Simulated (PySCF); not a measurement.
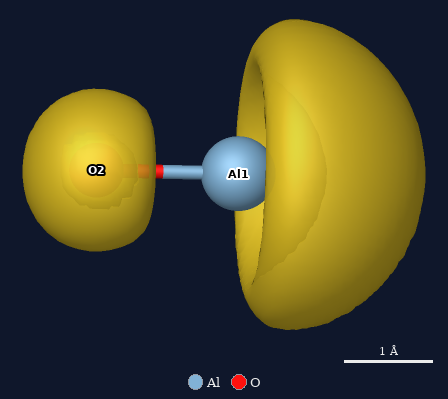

The picture shows: AlO (doublet). Isosurface of the electron localisation function at 0.75 (yellow), seen from one side. Only the valence region is drawn (cores and ρ < 0.01 e/Å³ removed).

All numbers below come from PBE0/cc-pVDZ(-PP), non-relativistic Hamiltonian with scalar-relativistic core potentials where named, at a bond length of 1.636 Å (PySCF 2.14.0).

```
atom   x (Å)   y (Å)    z (Å)
  Al  0.0000  0.0000  -0.6089
   O  0.0000  0.0000   1.0271
```

**Identify the bonds, lone pairs and shells in this picture.**

At this value the surface marks out one lobe on Al, pointing away from the bonds (non-bonding electrons) and one region wrapped around O (its valence shell).

Values along some short contacts:
Al–O (1.64 Å): the ELF peaks at about 0.80 in the valence shell of O, 0.6 Å from its nucleus, and is about 0.30 at the midpoint.
